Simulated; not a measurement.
**In: a trial structure relaxed**

Aim: relax In from this start, black phosphorus type (Cmce, No. 64), and see where it ends.

Program: an electronic-structure code. Level of theory: DFT PBEsol, scalar-relativistic, plane waves, PAW. These are calculated values, not measurements.

## (1) Starting point

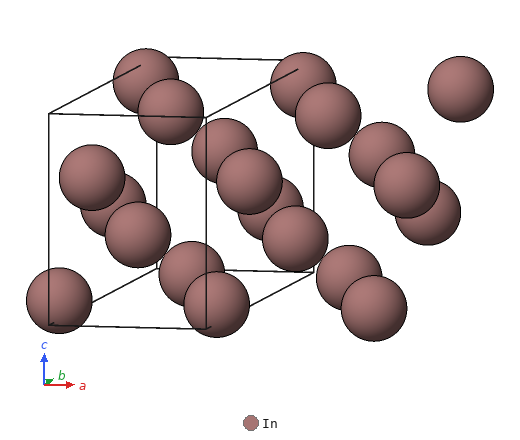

Start, viewed slightly off an axis; indium brown. 2×1×1 cells are drawn. The cell drawn here is the conventional one.

Coordinates:

```
In
1.0
     1.87342   -5.94288    0.00000
     1.87342    5.94288    0.00000
     0.00000    0.00000    4.95806
In
4
Direct
  0.09800 0.90200 0.91000
  0.59800 0.40200 0.59000
  0.90200 0.09800 0.09000
  0.40200 0.59800 0.41000
```

## (2) A first look at the start

input.yaml reads:

```yaml
crystal:
  lattice:
    - [1.8734235988, -5.9428845279, 0.0]
    - [1.8734235988, 5.9428845279, 0.0]
    - [0.0, 0.0, 4.9580636632]
  atoms:
    - { symbol: In, position: [0.098, 0.902, 0.91] }
    - { symbol: In, position: [0.598, 0.402, 0.59] }
    - { symbol: In, position: [0.902, 0.098, 0.09] }
    - { symbol: In, position: [0.402, 0.598, 0.41] }
basis:
  ecutwfc: 420
kpoints:
  mp_grid: { grid: [6, 6, 4] }
hamiltonian:
  xc: pbesol
scf:
  occupations: { method: gaussian, width: 0.1 }
  lower_state_search: "off"
output:
  forces: true
  stress: true
  eigenvalues: true
```

What it wrote (excerpt; [...] marks lines left out):

```text
[...]
SCF converged after 7 iterations
Free energy (F): -22096.747767 eV
[...]
E sigma→0 (E₀):  -22096.742076 eV
Entropy (-TS):   -0.011382 eV (-2.845 meV/atom)
Fermi energy:    9.223473 eV
[...]
--- Forces (eV/Å), atoms counted from 1 ---
  atom   1  In     0.00000000    -2.92209185     3.29060234
  atom   2  In     0.00000000    -2.92209185    -3.29060234
  atom   3  In    -0.00000000     2.92209185    -3.29060234
  atom   4  In    -0.00000000     2.92209185     3.29060234
[...]
--- Stress (GPa, compression-positive) ---
       25.989211       0.000000       0.000000
        0.000000      14.820871       0.000000
        0.000000       0.000000      19.194130
  P = ⅓ Tr σ = 20.0014 GPa (200.014 kbar)
--- Band table (eV; the first three rows and the last of 39) ---
[...]
```

Run time: 14 s. Hardware: 1 thread of an x86-64 CPU, shared host; peak memory 0.47 GiB.

The probe gives pressure 20.0 GPa, largest force 4.40 eV/Å, gap on this mesh none (metal). Stress or forces are large, so a loose relaxation on a coarse mesh comes first.

## (3) A loose first relaxation

input.yaml, as its differences from that of step 2:

```diff
@@ -23 +23,6 @@
   eigenvalues: true
+relax:
+  adjacent_minimum: "off"
+  f_tol: 0.04
+  max_steps: 70
+  cell: { stress_tol: 0.4 }
```

What it wrote:

```text
Warning: RAYON_NUM_THREADS=1 ignored (pool sized by the plan → 1); use --threads N
Engine: dft, x86_64-unknown-linux-gnu
Pseudopotentials: kind: paw
Pseudopotential: In, paw, valence charge 13, recommended cutoff 420 eV (normal), In.paw
Functional definition: PBEsol
  exchange = pbesol_x
  correlation = pbesol_c
Crystal: 4 atoms, lattice volume = 110.402 Å³
Basis set: ecut = 420 eV, 2173 PW (Γ), exchange–correlation on 90×90×72 points (8 copies of the dense FFT grid, shifted against one another)
Bands: 32, of which v1, the nominal top of the filled ones, is band 26 counted from 1 (25 counted from 0)
Symmetry: 8 space group operations
Space group: Cmce (ITA 64), of the structure as read, at distance tolerance 4.8e-5 Å
k-points: 39 of 144
Non-local potential: In, projectors of the file, l = 0: 2, l = 1: 2, l = 2: 2, l = 3: 2
PAW form: soft (Blöchl's): semilocal exchange-correlation on the pseudo side does not see the compensation charge
PAW frozen core: In, regenerated for the run's functional, and the local potential with it (the file was generated under x = pbe(κ = 0.804, μ = 0.2195149727645171), c = pbe(β = 0.06672455060314922))
PAW one-centre angular grid: In, 590 points (default); XC on 64 Gauss nodes
Initial density: superposition of atomic densities (neutral atoms: chi_scale 0, normalization atom), corrected by the library's trained network
Initial wavefunctions: pseudopotential atomic-orbital guess
Functional: x = pbesol(κ = 0.804, μ = 0.12345679012345678), c = pbesol(β = 0.046)
SCF iter   1: F=—  HF=-22096.755293 eV  |F-HF|=—  |Δ(HF+E_count)|=         —  Δρ=3.36e-3  dr2=2.47e-2  ethr=1.77e-3  ⟨swp⟩=6.9  Hψ=5463  notcnv=0
preconditioner: auto → Kerker (q_TF=auto, 2.407 Å⁻¹)  [metal: Δε(μ)=0.066 eV  Ē_g=15.559 eV  σ=0.100 eV  W_gap=0.36  n_scr=26 (ndim 8)  ℏωp=25.5 eV  f_vac=0.000  D(μ)=2.25/eV (n_scr^D=12)]
SCF iter   2: F=—  HF=-22096.750092 eV  |F-HF|=—  |Δ(HF+E_count)|=   5.20e-3  Δρ=1.65e-3  dr2=9.48e-3  ethr=4.76e-5  ⟨swp⟩=2.0  Hψ=2476  notcnv=0
SCF iter   3: F=—  HF=-22096.748025 eV  |F-HF|=—  |Δ(HF+E_count)|=   2.07e-3  Δρ=4.98e-4  dr2=1.11e-3  ethr=1.82e-5  ⟨swp⟩=2.9  Hψ=2231  notcnv=0
SCF iter   4: F=—  HF=-22096.747774 eV  |F-HF|=—  |Δ(HF+E_count)|=   2.51e-4  Δρ=1.67e-4  dr2=1.07e-4  ethr=2.14e-6  ⟨swp⟩=2.0  Hψ=1351  notcnv=0
SCF iter   5: F=—  HF=-22096.747754 eV  |F-HF|=—  |Δ(HF+E_count)|=   2.00e-5  Δρ=6.58e-5  dr2=6.69e-6  ethr=2.06e-7  ⟨swp⟩=3.0  Hψ=2226  notcnv=0
SCF iter   6: F=—  HF=-22096.747767 eV  |F-HF|=—  |Δ(HF+E_count)|=   1.27e-5  Δρ=1.78e-5  dr2=5.58e-7  ethr=1.29e-8  ⟨swp⟩=2.0  Hψ=2179  notcnv=0
SCF iter   7: F=-22096.747767 eV  HF=-22096.747767 eV  |F-HF|=1.16e-8  |Δ(HF+E_count)|=   7.63e-8  Δρ=5.98e-6  dr2=5.79e-8  ethr=1.92e-10  ⟨swp⟩=8.9  Hψ=5785  notcnv=0
SCF 1 converged in 7 iterations: F = -22096.747767 eV  dr2 = 5.79e-8
relax step   1: F+E_penalty+E_count = -22096.74776677 eV  Δ(F+E_penalty+E_count) = +0.000e0 eV  max|allowed force component| = 3.291e0 eV/Å  Δτ_max = 0.0000 Å  P = +20.001 GPa  Ω = 110.402 Å³  (7 SCF iters, dr2 threshold 1.00e-7 eV, accepted)
Crystal: 4 atoms, lattice volume = 118.288 Å³
Basis set: ecut = 420 eV, 2323 PW (Γ), exchange–correlation on 90×90×72 points (8 copies of the dense FFT grid, shifted against one another)
Initial density: handed on by an earlier stage of this run
Initial wavefunctions: those handed on with the density
iter 1 solved again at ethr=3.99e-4 eV; its pass at ethr=3.10e-3 eV (dr2=2.08e-1 eV) is discarded
SCF iter   1: F=—  HF=-22099.758283 eV  |F-HF|=—  |Δ(HF+E_count)|=         —  Δρ=1.10e-2  dr2=2.08e-1  ethr=3.99e-4  ⟨swp⟩=1.0  Hψ=7746  notcnv=0
preconditioner: auto → Kerker (q_TF=auto, 2.379 Å⁻¹)  [metal: Δε(μ)=0.080 eV  Ē_g=15.051 eV  σ=0.100 eV  W_gap=0.43  n_scr=26 (ndim 8)  ℏωp=24.6 eV  f_vac=0.000  D(μ)=1.56/eV (n_scr^D=4)]
SCF iter   2: F=—  HF=-22099.721997 eV  |F-HF|=—  |Δ(HF+E_count)|=   3.63e-2  Δρ=5.47e-3  dr2=7.37e-2  ethr=3.99e-4  ⟨swp⟩=2.9  Hψ=2287  notcnv=0
SCF iter   3: F=—  HF=-22099.709413 eV  |F-HF|=—  |Δ(HF+E_count)|=   1.26e-2  Δρ=1.44e-3  dr2=1.02e-2  ethr=1.42e-4  ⟨swp⟩=2.8  Hψ=2281  notcnv=0
SCF iter   4: F=—  HF=-22099.707152 eV  |F-HF|=—  |Δ(HF+E_count)|=   2.26e-3  Δρ=4.67e-4  dr2=7.94e-4  ethr=1.96e-5  ⟨swp⟩=1.9  Hψ=1376  notcnv=0
SCF iter   5: F=—  HF=-22099.707042 eV  |F-HF|=—  |Δ(HF+E_count)|=   1.10e-4  Δρ=1.65e-4  dr2=3.13e-5  ethr=1.53e-6  ⟨swp⟩=2.0  Hψ=1401  notcnv=0
SCF iter   6: F=—  HF=-22099.707048 eV  |F-HF|=—  |Δ(HF+E_count)|=   6.23e-6  Δρ=4.66e-5  dr2=2.92e-6  ethr=6.03e-8  ⟨swp⟩=2.9  Hψ=2467  notcnv=0
SCF iter   7: F=-22099.707047 eV  HF=-22099.707047 eV  |F-HF|=7.75e-8  |Δ(HF+E_count)|=   5.31e-7  Δρ=1.33e-5  dr2=3.14e-7  ethr=7.69e-10  ⟨swp⟩=7.3  Hψ=5743  notcnv=0
SCF 2 converged in 7 iterations: F = -22099.707047 eV  dr2 = 3.14e-7
relax step   2: F+E_penalty+E_count = -22099.70704727 eV  Δ(F+E_penalty+E_count) = -2.959e0 eV  max|allowed force component| = 1.716e0 eV/Å  Δτ_max = 0.1948 Å  P = +3.920 GPa  Ω = 118.288 Å³  energy of the carried Pulay correction = -2.188e-3 eV  (7 SCF iters, dr2 threshold 4.00e-7 eV, accepted)
Crystal: 4 atoms, lattice volume = 113.333 Å³
Basis set: ecut = 420 eV, 2223 PW (Γ), exchange–correlation on 90×90×72 points (8 copies of the dense FFT grid, shifted against one another)
iter 1 solved again at ethr=1.01e-4 eV; its pass at ethr=3.10e-3 eV (dr2=5.24e-2 eV) is discarded
SCF iter   1: F=—  HF=-22100.947821 eV  |F-HF|=—  |Δ(HF+E_count)|=         —  Δρ=6.96e-3  dr2=5.19e-2  ethr=1.01e-4  ⟨swp⟩=1.0  Hψ=6852  notcnv=0
preconditioner: auto → Kerker (q_TF=auto, 2.396 Å⁻¹)  [metal: Δε(μ)=0.091 eV  Ē_g=14.900 eV  σ=0.100 eV  W_gap=0.48  n_scr=26 (ndim 8)  ℏωp=25.2 eV  f_vac=0.000  D(μ)=1.37/eV (n_scr^D=4)]
SCF iter   2: F=—  HF=-22100.941049 eV  |F-HF|=—  |Δ(HF+E_count)|=   6.77e-3  Δρ=3.68e-3  dr2=2.03e-2  ethr=9.98e-5  ⟨swp⟩=1.0  Hψ=1248  notcnv=0
SCF iter   3: F=—  HF=-22100.938741 eV  |F-HF|=—  |Δ(HF+E_count)|=   2.31e-3  Δρ=7.91e-4  dr2=2.35e-3  ethr=3.91e-5  ⟨swp⟩=2.3  Hψ=1810  notcnv=0
SCF iter   4: F=—  HF=-22100.938310 eV  |F-HF|=—  |Δ(HF+E_count)|=   4.31e-4  Δρ=2.39e-4  dr2=1.62e-4  ethr=4.51e-6  ⟨swp⟩=1.9  Hψ=1383  notcnv=0
SCF iter   5: F=—  HF=-22100.938305 eV  |F-HF|=—  |Δ(HF+E_count)|=   4.98e-6  Δρ=7.60e-5  dr2=8.08e-6  ethr=3.12e-7  ⟨swp⟩=2.0  Hψ=1448  notcnv=0
SCF iter   6: F=—  HF=-22100.938306 eV  |F-HF|=—  |Δ(HF+E_count)|=   2.73e-7  Δρ=2.30e-5  dr2=7.96e-7  ethr=1.55e-8  ⟨swp⟩=2.8  Hψ=2352  notcnv=0
SCF iter   7: F=-22100.938305 eV  HF=-22100.938305 eV  |F-HF|=4.15e-8  |Δ(HF+E_count)|=   1.53e-7  Δρ=6.54e-6  dr2=9.41e-8  ethr=7.69e-10  ⟨swp⟩=6.1  Hψ=4897  notcnv=0
SCF 3 converged in 7 iterations: F = -22100.938305 eV  dr2 = 9.41e-8
relax step   3: F+E_penalty+E_count = -22100.93830531 eV  Δ(F+E_penalty+E_count) = -1.231e0 eV  max|allowed force component| = 1.007e0 eV/Å  Δτ_max = 0.1947 Å  P = +0.006 GPa  Ω = 113.333 Å³  energy of the carried Pulay correction = -8.314e-4 eV  (7 SCF iters, dr2 threshold 4.00e-7 eV, accepted)
[... 12 lines left out ...]
relax step   4: F+E_penalty+E_count = -22101.45883183 eV  Δ(F+E_penalty+E_count) = -5.205e-1 eV  max|allowed force component| = 9.676e-2 eV/Å  Δτ_max = 0.1979 Å  P = +0.527 GPa  Ω = 105.521 Å³  energy of the carried Pulay correction = +1.434e-3 eV  (7 SCF iters, dr2 threshold 4.00e-7 eV, accepted)
[... 10 lines left out ...]
relax step   5: F+E_penalty+E_count = -22101.46626647 eV  Δ(F+E_penalty+E_count) = -7.435e-3 eV  max|allowed force component| = 8.985e-2 eV/Å  Δτ_max = 0.0210 Å  P = -0.473 GPa  Ω = 107.464 Å³  energy of the carried Pulay correction = +8.556e-4 eV  (5 SCF iters, dr2 threshold 4.00e-7 eV, accepted)
[... 10 lines left out ...]
relax step   6: F+E_penalty+E_count = -22101.46382420 eV  Δ(F+E_penalty+E_count) = +2.442e-3 eV  max|allowed force component| = 7.754e-2 eV/Å  Δτ_max = 0.0044 Å  P = +0.479 GPa  Ω = 105.272 Å³  energy of the carried Pulay correction = +1.509e-3 eV  (5 SCF iters, dr2 threshold 4.00e-7 eV, rejected (line search))
[... 12 lines left out ...]
relax step   7: F+E_penalty+E_count = -22101.47568870 eV  Δ(F+E_penalty+E_count) = -9.422e-3 eV  max|allowed force component| = 2.986e-2 eV/Å  Δτ_max = 0.0023 Å  P = -0.021 GPa  Ω = 106.405 Å³  energy of the carried Pulay correction = +1.170e-3 eV  (7 SCF iters, accepted)
Initial wavefunctions: pseudopotential atomic-orbital guess (no wavefunctions were taken with the density)
iter 1 solved again at ethr=4.17e-7 eV; its pass at ethr=3.10e-3 eV (dr2=2.17e-4 eV) is discarded
SCF iter   1: F=—  HF=-22101.474892 eV  |F-HF|=—  |Δ(HF+E_count)|=         —  Δρ=6.97e-5  dr2=8.78e-7  ethr=4.17e-7  ⟨swp⟩=2.4  Hψ=7799  notcnv=0
preconditioner: auto → Kerker (q_TF=auto, 2.421 Å⁻¹)  [metal: Δε(μ)=0.024 eV  Ē_g=15.000 eV  σ=0.100 eV  W_gap=0.13  n_scr=26 (ndim 8)  ℏωp=26.0 eV  f_vac=0.000  D(μ)=2.14/eV (n_scr^D=12)]
SCF iter   2: F=—  HF=-22101.474853 eV  |F-HF|=—  |Δ(HF+E_count)|=   3.89e-5  Δρ=3.59e-5  dr2=2.23e-7  ethr=1.69e-9  ⟨swp⟩=2.1  Hψ=2248  notcnv=0
SCF iter   3: F=—  HF=-22101.474853 eV  |F-HF|=—  |Δ(HF+E_count)|=   1.73e-7  Δρ=5.83e-6  dr2=1.45e-8  ethr=4.30e-10  ⟨swp⟩=2.0  Hψ=2193  notcnv=0
SCF iter   4: F=-22101.474853 eV  HF=-22101.474853 eV  |F-HF|=9.09e-11  |Δ(HF+E_count)|=  2.04e-10  Δρ=6.82e-7  dr2=2.12e-10  ethr=4.92e-12  ⟨swp⟩=6.3  Hψ=5288  notcnv=0
SCF 8 converged in 4 iterations: F = -22101.474853 eV  dr2 = 2.12e-10
relax step   8: F+E_penalty+E_count = -22101.47485339 eV  Δ(F+E_penalty+E_count) = +8.353e-4 eV  max|allowed force component| = 2.978e-2 eV/Å  Δτ_max = 0.0000 Å  P = -0.035 GPa  Ω = 106.405 Å³  stress off target by 1.10e-1 GPa  SCF on the basis re-selected at this cell (its energy is not comparable with the rows above)  (4 SCF iters)
basis re-selected at this cell: Δ(F+E_penalty+E_count) = +8.353e-4 eV, ΔP = -0.015 GPa vs the last step (what re-selecting the basis moved, of the pressure what is left beyond the Pulay correction that the steps carried, after the strain that the cell walked since its last selection, with what the two solves' SCF thresholds leave and, on support functions, any second-order correction that the steps lacked; it is no measure of the basis error at this ecutwfc). This SCF's stress stands 1.10e-1 GPa from its target on what of the cell is left free (relax.cell.stress_tol is 4.00e-1 GPa) and its largest allowed force component is 2.98e-2 eV/Å (relax.f_tol is 4.00e-2 eV/Å): within both
SCF converged after 4 iterations
Free energy (F): -22101.474853 eV
Harris-Foulkes:  -22101.474853 eV  (|F-HF|=9.09e-11)
Internal energy: -22101.464152 eV  (E = F + TS)
E sigma→0 (E₀):  -22101.469502 eV
Entropy (-TS):   -0.010702 eV (-2.675 meV/atom)
Fermi energy:    9.860877 eV
--- Per-component energies (eV) ---
  E_band       = -115.232186
  E_kinetic    = 967.672292
  E_local      = -4439.010911  (includes V_loc(G=0)·N_el)
  E_nonlocal   = 1469.245420
  E_hartree    = 1741.982947
  E_xc         = -856.614009
  E_vxc        = -402.271966  (∫ρ·V_xc dr)
  E_paw        = -16325.810355  (= ΣΔE_a)
  E_vpaw       = -1194.832731  (= ΣTr[D̂ρ^β])
  E_aug_tail   = 0.000099  (compensation charges beyond the density's cutoff)
  E_ewald      = -4659.873245
  E_core_change = 0.943610  (= ΣΔE_core)
  E_smearing   = -0.010702  (= −TS)
  E_closure    = -0.000000  (closes the sum)
  Σ components = -22101.474853   (vs F -22101.474853, Δ=0.00e0)
--- Forces (eV/Å), atoms counted from 1 ---
  atom   1  In     0.00000000    -0.02977547    -0.00020935
  atom   2  In     0.00000000    -0.02977547     0.00020935
  atom   3  In    -0.00000000     0.02977547     0.00020935
  atom   4  In    -0.00000000     0.02977547    -0.00020935
  max |Σ_I F_I| component: 2.78e-17 eV/Å
--- Stress (GPa, compression-positive) ---
       -0.073944       0.000000      -0.000000
        0.000000      -0.109890       0.000000
       -0.000000       0.000000       0.077694
  P = ⅓ Tr σ = -0.0354 GPa (-0.354 kbar)
--- Band table (eV; the first three rows and the last of 39) ---
  k-point 0: bands = ["-5.0342", "-5.0013", "-4.9801", "-4.9418", "-4.9016", "-4.8943", "-4.7823", "-4.7540", "-4.7184", "-4.6383", "-4.6047", "-4.5835", "-4.5320", "-4.5162", "-4.5011", "-4.4762", "-4.4707", "-4.3131", "-4.2649", "-4.2580", "0.2795", "4.7429", "6.2768", "7.1359", "7.2561", "10.6863", "11.3359", "11.4605", "11.8568", "12.5961", "15.1147", "15.3889"]
  k-point 1: bands = ["-4.9393", "-4.9313", "-4.9009", "-4.8920", "-4.8431", "-4.8372", "-4.7465", "-4.7334", "-4.7170", "-4.6256", "-4.6215", "-4.6054", "-4.5668", "-4.5473", "-4.5356", "-4.5335", "-4.4814", "-4.3862", "-4.3746", "-4.3728", "0.7029", "4.1766", "5.1086", "6.7490", "8.2324", "10.0001", "10.9604", "12.3981", "13.1347", "13.7000", "15.8636", "16.1021"]
  k-point 2: bands = ["-4.8495", "-4.8495", "-4.7575", "-4.7575", "-4.7096", "-4.7096", "-4.7013", "-4.7013", "-4.6769", "-4.6769", "-4.6528", "-4.6528", "-4.6462", "-4.6462", "-4.5708", "-4.5708", "-4.5256", "-4.5256", "-4.5177", "-4.5177", "1.9968", "1.9968", "6.2502", "6.2502", "8.0824", "8.0824", "13.9105", "13.9105", "14.6444", "14.6444", "14.8635", "14.8635"]
  k-point 38: bands = ["-4.8782", "-4.8782", "-4.7921", "-4.7921", "-4.6831", "-4.6831", "-4.6822", "-4.6822", "-4.6627", "-4.6627", "-4.6435", "-4.6435", "-4.6360", "-4.6360", "-4.6311", "-4.6311", "-4.5271", "-4.5271", "-4.4594", "-4.4594", "2.9382", "2.9382", "3.5684", "3.5684", "12.9331", "12.9331", "13.2281", "13.2281", "13.4766", "13.4766", "14.3448", "14.3448"]
--- Relaxed structure (7 steps of the walk, 6 accepted, 1 SCFs on fresh bases) ---
  F+E_penalty+E_count = -22101.47485339 eV   max|allowed force component| = 2.978e-2 eV/Å   (the final SCF, on the basis selected at the relaxed cell)
  cell:  # Å, volume = 106.4047 Å³
    - [1.8932108483997083, -5.749587774661625, 0.0]
    - [1.8932108483997083, 5.749587774661625, 0.0]
    - [0.0, 0.0, 4.887593129025887]
  atoms:
    - { symbol: In, position: [0.13273109923183968, 0.8672689007681603, 1.0000073126445805] }
    - { symbol: In, position: [0.6327310992318398, 0.3672689007681602, 0.49999268735541974] }
    - { symbol: In, position: [0.8672689007681603, 0.13273109923183968, -7.312644580263962e-6] }
    - { symbol: In, position: [0.3672689007681602, 0.6327310992318398, 0.5000073126445803] }
```

Wall time 2 min (1 thread of an x86-64 CPU, shared host); peak memory 0.51 GiB.

The steps of the relaxation:

| step | E - E(step 1) (eV/cell) | largest force component (eV/Å) | pressure (GPa) | volume (Å³) |
| --- | --- | --- | --- | --- |
| 1 | 0.0000 | 3.2906 | 20.00 | 110.40 |
| 2 | -2.9593 | 1.7155 | 3.92 | 118.29 |
| 3 | -4.1905 | 1.0071 | 0.01 | 113.33 |
| 4 | -4.7111 | 0.0968 | 0.53 | 105.52 |
| 5 | -4.7185 | 0.0898 | -0.47 | 107.46 |
| 6 | -4.7161 | 0.0775 | 0.48 | 105.27 |
| 7 | -4.7279 | 0.0299 | -0.02 | 106.40 |
| 8 | -4.7271 | 0.0298 | -0.04 | 106.40 |

Step 1 is the start. Step 8 repeats the geometry before it on a plane-wave basis chosen anew for that cell, so its energy need not be comparable with the rows above. The walk judges its steps with a correction for the finite basis (Pulay term) that this column leaves out, so accepted steps can climb here and lower ones be refused.

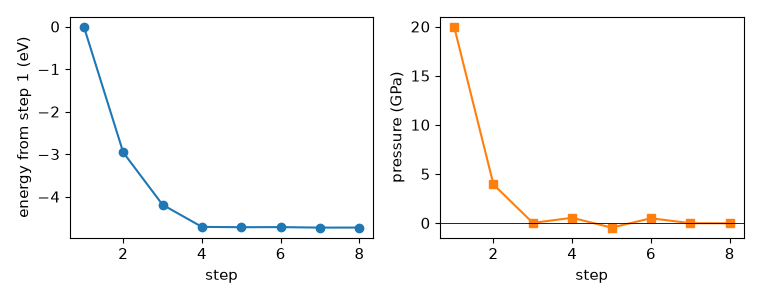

Energy and pressure along the relaxation.

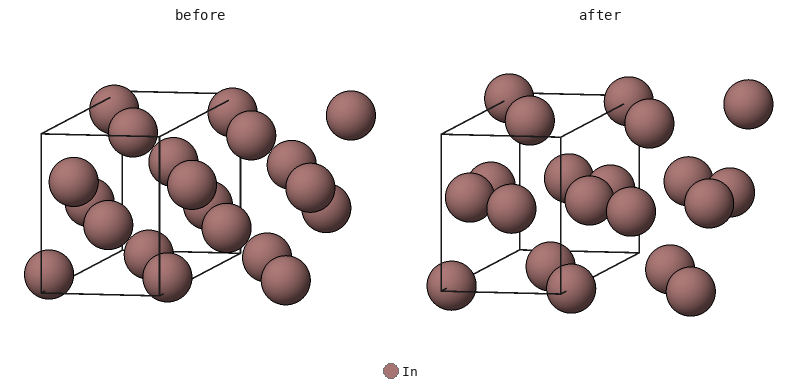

The structure before (left) and after (right) the relaxation, drawn at the same scale.

Lengths and angles in the start's conventional setting:

|  | before | after | change |
| --- | --- | --- | --- |
| a (Å) | 3.747 | 3.786 | +1.1 % |
| b (Å) | 11.886 | 11.499 | -3.3 % |
| c (Å) | 4.958 | 4.888 | -1.4 % |
| volume (Å³/atom) | 27.60 | 26.60 | -3.6 % |
| shortest distance (Å) | 2.455 | 3.053 | +24.3 % |
| space group (0.01 Å) | Cmce | Fmmm | changed |

(Continued in part 2 of 2.)
